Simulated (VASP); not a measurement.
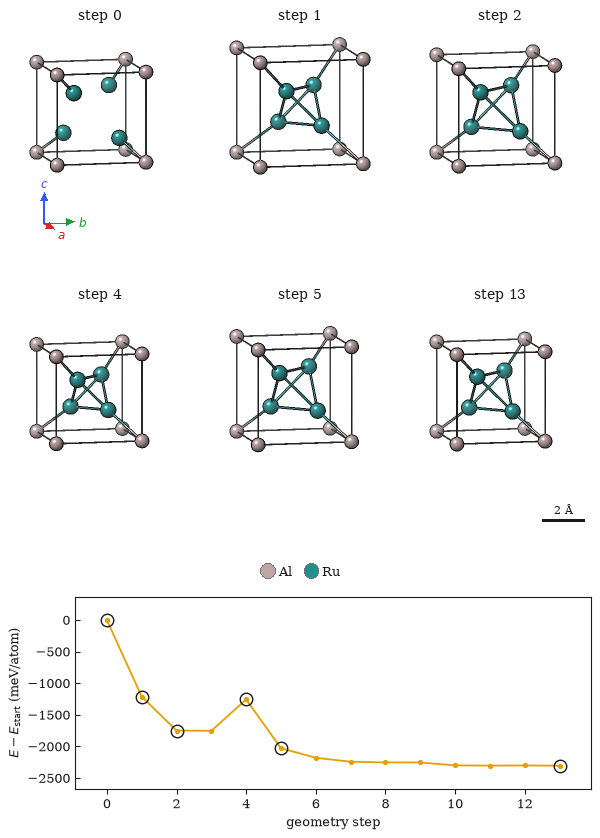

Frames of a relaxation of solid AlRu4 (a generated structure, set up in P-43m), marked on the history of the run. A ball-and-stick model of the cell of the calculation, seen slightly off an axis.

The run lets cell and atoms move.

These are results of Kohn-Sham DFT of a periodic cell, PBE, VASP PAW PBE potentials, recommended in VASP 6.6.1, not measurements.

Input file:
```
ALGO = Fast
EDIFF = 1E-6
EDIFFG = -0.02
ENCUT = 600
GGA = PE
IBRION = 2
ISIF = 3
ISMEAR = 1
LASPH = True
LCHARG = False
LREAL = False
LWAVE = False
NELM = 80
NSW = 60
PREC = Accurate
SIGMA = 0.2
```

Launched with:
```bash
cat potpaw_PBE.64/Al/POTCAR potpaw_PBE.64/Ru_pv/POTCAR > POTCAR
mpirun -np 1 vasp_std > vasp.out
```

Question: Describe the path.

Answer: The largest moves relative to the cell, 0.42 Å, are those of Ru atoms. Al stays in place. The drawn cell changes as follows: a = b = c 4.393 → 4.358 Å (−0.8 %); the volume changes by −2.4 %. Some distances before and after: Ru–Ru 3.184 → 2.469 Å, Al–Ru 1.855 → 2.262 Å. New near contacts form: Ru–Ru (3.18 → 2.47 Å). The space group stays P-43m (No. 215). The energy falls by 2303 meV per atom in 13 geometry steps. The largest force component goes from 7.8 to 0.0037 eV/Å. Pressure: 30.94 GPa at the start and −0.05 GPa at the end. From step 0 to 1: Ru atoms move most (0.75 Å), volume +55.3 %, energy −1211 meV per atom. From step 1 to 2: Ru atoms move most (0.29 Å), volume −18.5 %, energy −537 meV per atom. From step 2 to 4: Ru atoms move most (0.20 Å), volume −29.3 %, energy +493 meV per atom. From step 4 to 5: Ru atoms move most (0.20 Å), volume +30.0 %, energy −772 meV per atom. From step 5 to 13: Ru atoms move most (0.03 Å), volume −16.2 %, energy −276 meV per atom.

```json
{"step": "0", "E − E(0), meV/atom": "0.00", "largest force component, eV/Å": "7.7571", "pressure, GPa": "30.94", "volume, Å³/atom": "16.960"}
{"step": "1", "E − E(0), meV/atom": "-1210.73", "largest force component, eV/Å": "0.8906", "pressure, GPa": "-14.95", "volume, Å³/atom": "26.336"}
{"step": "2", "E − E(0), meV/atom": "-1748.17", "largest force component, eV/Å": "1.3250", "pressure, GPa": "-24.43", "volume, Å³/atom": "21.468"}
{"step": "3", "E − E(0), meV/atom": "-1752.17", "largest force component, eV/Å": "1.4243", "pressure, GPa": "-24.12", "volume, Å³/atom": "21.270"}
{"step": "4", "E − E(0), meV/atom": "-1255.65", "largest force component, eV/Å": "9.6322", "pressure, GPa": "58.61", "volume, Å³/atom": "15.184"}
{"step": "5", "E − E(0), meV/atom": "-2027.84", "largest force component, eV/Å": "1.1260", "pressure, GPa": "-20.67", "volume, Å³/atom": "19.743"}
{"step": "6", "E − E(0), meV/atom": "-2178.08", "largest force component, eV/Å": "0.5066", "pressure, GPa": "-16.03", "volume, Å³/atom": "18.803"}
{"step": "7", "E − E(0), meV/atom": "-2241.20", "largest force component, eV/Å": "1.3647", "pressure, GPa": "-1.86", "volume, Å³/atom": "17.372"}
{"step": "8", "E − E(0), meV/atom": "-2251.89", "largest force component, eV/Å": "0.5725", "pressure, GPa": "-7.86", "volume, Å³/atom": "17.846"}
{"step": "9", "E − E(0), meV/atom": "-2252.80", "largest force component, eV/Å": "0.7038", "pressure, GPa": "-6.81", "volume, Å³/atom": "17.759"}
{"step": "10", "E − E(0), meV/atom": "-2299.33", "largest force component, eV/Å": "0.3897", "pressure, GPa": "-0.36", "volume, Å³/atom": "16.485"}
{"step": "11", "E − E(0), meV/atom": "-2301.91", "largest force component, eV/Å": "0.1715", "pressure, GPa": "-1.91", "volume, Å³/atom": "16.709"}
{"step": "12", "E − E(0), meV/atom": "-2300.05", "largest force component, eV/Å": "0.2709", "pressure, GPa": "3.05", "volume, Å³/atom": "16.321"}
{"step": "13", "E − E(0), meV/atom": "-2303.38", "largest force component, eV/Å": "0.0037", "pressure, GPa": "-0.05", "volume, Å³/atom": "16.552"}
```

Timing: the PBE cell relaxation behind this (5 atoms in its input) needed 21 min of wall time on one MPI rank of Intel Xeon Platinum 8259CL (Skylake/Cascade Lake). The host was shared with other jobs, which can slow a run.
